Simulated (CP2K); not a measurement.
# Inner-shell spectrum of 2-aminopyridine, part 3 of 3

Aim: the absorption lines of gas-phase 2-aminopyridine (C K edge), atom by atom, and how they depend on functional, basis and the core-level correction.

CP2K 2026.2; core excitations of 2-aminopyridine by linear-response TDDFT with core-valence separation.

So far. Step 4 (GW2X correction, C K edge): Against PBEh(45%) in aug-cc-pVDZ, the leading lines move by +5.73 eV (C2, to 288.77), +5.64 eV (C3, to 287.15), +5.84 eV (C4, to 287.07), +5.69 eV (C5, to 287.46) and +5.76 eV (C6, to 287.46). Step 5 (Another basis, C K edge): Against PBEh(45%) in aug-cc-pVDZ, the leading lines move by -0.24 eV (C2, to 282.80), -0.24 eV (C3, to 281.27), -0.26 eV (C4, to 280.97), -0.26 eV (C5, to 281.51) and -0.26 eV (C6, to 281.44); the strength of C2's goes from 0.0652 to 0.0687.

## Step 6: Full TDDFT, C K edge

Level of this step: core excitations by linear-response TDDFT with core-valence separation, all-electron GAPW, PBEh(45%) (CP2K).

Changed: the Tamm–Dancoff approximation dropped. The orbitals of the earlier run with this functional and basis are copied in, so most of the SCF is skipped.

Input file run.inp:

```
&GLOBAL
  PROJECT mol
  RUN_TYPE ENERGY
  PRINT_LEVEL LOW
  PREFERRED_DIAG_LIBRARY SCALAPACK
&END GLOBAL
&FORCE_EVAL
  &DFT
    BASIS_SET_FILE_NAME EMSL_BASIS_SETS
    POTENTIAL_FILE_NAME POTENTIAL
    AUTO_BASIS RI_XAS MEDIUM
    CHARGE 0
    &MGRID
      CUTOFF 300
      REL_CUTOFF 50
      NGRIDS 5
    &END MGRID
    &QS
      METHOD GAPW
    &END QS
    &POISSON
      PERIODIC NONE
      PSOLVER WAVELET
    &END POISSON
    &SCF
      SCF_GUESS RESTART
      EPS_SCF 1.0E-07
      MAX_SCF 60
    &END SCF
    &XC
      &XC_FUNCTIONAL
        &HYB_GGA_XC_PBEH
          _BETA 0.45
        &END HYB_GGA_XC_PBEH
      &END XC_FUNCTIONAL
      &HF
        FRACTION 0.45
        &MEMORY
          MAX_MEMORY 4800
        &END MEMORY
      &END HF
    &END XC
    &XAS_TDP
      &DONOR_STATES
        DEFINE_EXCITED BY_INDEX
        ATOM_LIST 2 3 4 5 6
        STATE_TYPES 1s 1s 1s 1s 1s
        N_SEARCH 7
        LOCALIZE
      &END DONOR_STATES
      TAMM_DANCOFF F
      N_EXCITED 30
      GRID C 150 200
      &KERNEL
        RI_REGION 3
        &XC_FUNCTIONAL
          &HYB_GGA_XC_PBEH
            _BETA 0.45
          &END HYB_GGA_XC_PBEH
        &END XC_FUNCTIONAL
        &EXACT_EXCHANGE
          FRACTION 0.45
        &END EXACT_EXCHANGE
      &END KERNEL
    &END XAS_TDP
    &LOCALIZE
    &END LOCALIZE
  &END DFT
  &SUBSYS
    &CELL
      ABC 14 14 14
      PERIODIC NONE
    &END CELL
    &TOPOLOGY
      &CENTER_COORDINATES
      &END CENTER_COORDINATES
    &END TOPOLOGY
    &COORD
      N     2.306245   -0.232383    0.218770
      C     0.930165   -0.154187    0.074935
      C     0.241935    1.072519    0.201561
      C    -1.142885    1.065755    0.102124
      C    -1.813863   -0.146202   -0.109435
      C    -1.042189   -1.302907   -0.219069
      N     0.299395   -1.325653   -0.139388
      H     2.702253   -1.105015   -0.118901
      H     2.844985    0.595256   -0.009659
      H     0.790370    1.998330    0.378419
      H    -1.698464    1.999788    0.192393
      H    -2.898633   -0.192561   -0.186930
      H    -1.519314   -2.272740   -0.384818
    &END COORD
    &KIND N
      BASIS_SET aug-cc-pVDZ
      POTENTIAL ALL
    &END KIND
    &KIND C
      BASIS_SET aug-cc-pVDZ
      POTENTIAL ALL
    &END KIND
    &KIND H
      BASIS_SET aug-cc-pVDZ
      POTENTIAL ALL
    &END KIND
  &END SUBSYS
&END FORCE_EVAL
```

Run with:

```sh
OMP_NUM_THREADS=2 cp2k.psmp -i run.inp -o run.out
```

Numbers of over 12 decimals in the logs are rounded to 6 here.

The program printed:

```text
 [... SCF ...]
 Total energy:                                              -303.361560
 [...]
  # Start of calculations for donor state of type 1s for atom   4 of kind C
    The following localized MO(s) have been associated with the donor state(s)
    based on the overlap with the components of a minimal STO basis:
                                             Spin   MO index     overlap(sum)
                                                1          5          0.97974
[...]
Mulliken population analysis retricted to the associated MO(s) yields:
                                                  Spin  MO index     charge
                                                     1         6      0.978
    Calculations done:
    First singlet XAS excitation energy (eV):                281.504965
  !===========================================================================!
  !     End of TDDFPT driven X-rays absorption spectroscopy calculations      !
  !===========================================================================!
 ENERGY| Total FORCE_EVAL ( QS ) energy [hartree]           -303.361560
```

It took 46 s on 2 threads of Arm Neoverse V2, shared host; peak memory 2.6 GiB; 83 s of CPU time.

Against PBEh(45%) in aug-cc-pVDZ, the leading lines move by 0.00 eV (C2, to 283.04), -0.01 eV (C3, to 281.50), 0.00 eV (C4, to 281.23), 0.00 eV (C5, to 281.77) and 0.00 eV (C6, to 281.70).

## Step 7: A changed run, C K edge

In this try the input is made faulty on purpose, to show what that does.

Input file run.inp:

```
&GLOBAL
  PROJECT mol
  RUN_TYPE ENERGY
  PRINT_LEVEL LOW
  PREFERRED_DIAG_LIBRARY SCALAPACK
&END GLOBAL
&FORCE_EVAL
  &DFT
    BASIS_SET_FILE_NAME EMSL_BASIS_SETS
    POTENTIAL_FILE_NAME POTENTIAL
    AUTO_BASIS RI_XAS MEDIUM
    CHARGE 0
    &MGRID
      CUTOFF 300
      REL_CUTOFF 50
      NGRIDS 5
    &END MGRID
    &QS
      METHOD GAPW
    &END QS
    &POISSON
      PERIODIC NONE
      PSOLVER WAVELET
    &END POISSON
    &SCF
      SCF_GUESS RESTART
      EPS_SCF 1.0E-07
      MAX_SCF 60
    &END SCF
    &XC
      &XC_FUNCTIONAL
        &HYB_GGA_XC_PBEH
          _BETA 0.45
        &END HYB_GGA_XC_PBEH
      &END XC_FUNCTIONAL
      &HF
        FRACTION 0.45
        &MEMORY
          MAX_MEMORY 4800
        &END MEMORY
      &END HF
    &END XC
    &XAS_TDP
      &DONOR_STATES
        DEFINE_EXCITED BY_INDEX
        ATOM_LIST 2 3 4 5 6
        STATE_TYPES 1s 1s 1s 1s 1s
        N_SEARCH 7
        LOCALIZE
      &END DONOR_STATES
      TAMM_DANCOFF T
      N_EXCITED 30
      GRID C 10 15
      &KERNEL
        RI_REGION 3
        &XC_FUNCTIONAL
          &HYB_GGA_XC_PBEH
            _BETA 0.45
          &END HYB_GGA_XC_PBEH
        &END XC_FUNCTIONAL
        &EXACT_EXCHANGE
          FRACTION 0.45
        &END EXACT_EXCHANGE
      &END KERNEL
    &END XAS_TDP
    &LOCALIZE
    &END LOCALIZE
  &END DFT
  &SUBSYS
    &CELL
      ABC 14 14 14
      PERIODIC NONE
    &END CELL
    &TOPOLOGY
      &CENTER_COORDINATES
      &END CENTER_COORDINATES
    &END TOPOLOGY
    &COORD
      N     2.306245   -0.232383    0.218770
      C     0.930165   -0.154187    0.074935
      C     0.241935    1.072519    0.201561
      C    -1.142885    1.065755    0.102124
      C    -1.813863   -0.146202   -0.109435
      C    -1.042189   -1.302907   -0.219069
      N     0.299395   -1.325653   -0.139388
      H     2.702253   -1.105015   -0.118901
      H     2.844985    0.595256   -0.009659
      H     0.790370    1.998330    0.378419
      H    -1.698464    1.999788    0.192393
      H    -2.898633   -0.192561   -0.186930
      H    -1.519314   -2.272740   -0.384818
    &END COORD
    &KIND N
      BASIS_SET aug-cc-pVDZ
      POTENTIAL ALL
    &END KIND
    &KIND C
      BASIS_SET aug-cc-pVDZ
      POTENTIAL ALL
    &END KIND
    &KIND H
      BASIS_SET aug-cc-pVDZ
      POTENTIAL ALL
    &END KIND
  &END SUBSYS
&END FORCE_EVAL
```

The program printed:

```text
 [... SCF ...]
 Total energy:                                              -303.361560
 [...]
  # Start of calculations for donor state of type 1s for atom   4 of kind C
    The following localized MO(s) have been associated with the donor state(s)
    based on the overlap with the components of a minimal STO basis:
                                             Spin   MO index     overlap(sum)
                                                1          5          0.97974
[...]
Mulliken population analysis retricted to the associated MO(s) yields:
                                                  Spin  MO index     charge
                                                     1         6      0.978
    Calculations done:
    First singlet XAS excitation energy (eV):                281.520970
  !===========================================================================!
  !     End of TDDFPT driven X-rays absorption spectroscopy calculations      !
  !===========================================================================!
 ENERGY| Total FORCE_EVAL ( QS ) energy [hartree]           -303.361560
```

Elapsed: 28 s, on 2 threads; peak memory 2.5 GiB; 50 s of CPU time.

The input has a fault: the atomic grid of the kernel is far too coarse. Against PBEh(45%) in aug-cc-pVDZ, the leading lines move by +0.02 eV (C2, to 283.06), +0.01 eV (C3, to 281.52), +0.01 eV (C4, to 281.24), +0.02 eV (C5, to 281.79) and +0.01 eV (C6, to 281.71).

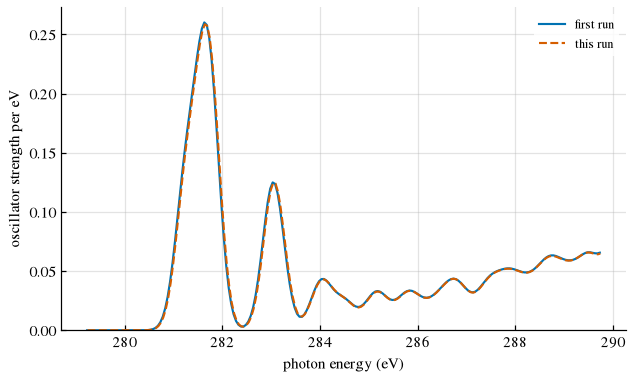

This run beside the first.

## Step 8: The C K edge level by level

```tsv
level	exact exchange (%)	C2 (eV)	C3 (eV)	C4 (eV)	C5 (eV)	C6 (eV)
PBEh(45%)	45	283.04	281.51	281.23	281.77	281.70
PBEh(45%) + GW2X	45	288.77	287.15	287.07	287.46	287.46
```

Leading lines.

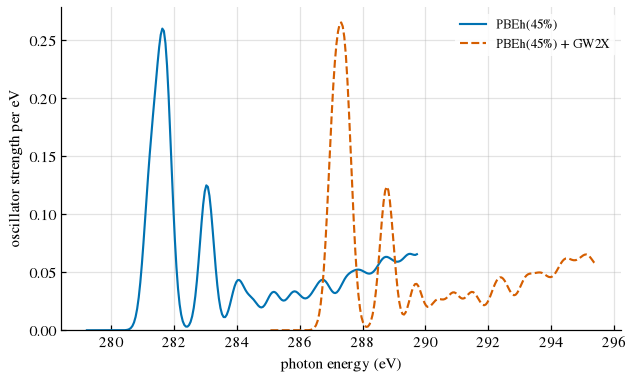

The spectrum at each level.

## Step 9: Summary of results

| Item | Value |
| --- | --- |
| C 1s ionisation energy, PBEh(45%) + GW2X | C2 293.76, C3 291.73, C4 292.36, C5 291.58 and C6 292.66 eV |
| C K edge, leading lines, PBEh(45%) + GW2X | C2 288.77 eV, C3 287.15 eV, C4 287.07 eV, C5 287.46 eV and C6 287.46 eV |

In words: At PBEh(45%) + GW2X the leading lines run from C4 (bonded to 2 C and H) to C2 (bonded to C and 2 N) over 1.70 eV. Not shown: PBE at the C K edge, which gave a spurious low root or one that runs against the share of exact exchange. Lines are vertical, at one geometry, with no vibrational structure. GW2X ionisation energies and lines can be off by 1 to 2 eV either way, and a good line position may hide errors that cancel. These values hold no scalar relativity, about 0.1 eV for C 1s. Rydberg lines, and the discretised continuum above threshold, depend on the basis and the box.

[Banner, clock and machine lines of the logs are left out without a mark of their own.]

[Logs are printed without paths, hosts, clocks, repeated set-up lines and the standing remarks that a program may print on its own settings, such as how far it seeks lower states.]

[Hosts, paths, dates, database ids (printed as entryN), source tags and the programs' standing remarks are cut or masked in the printed files.]
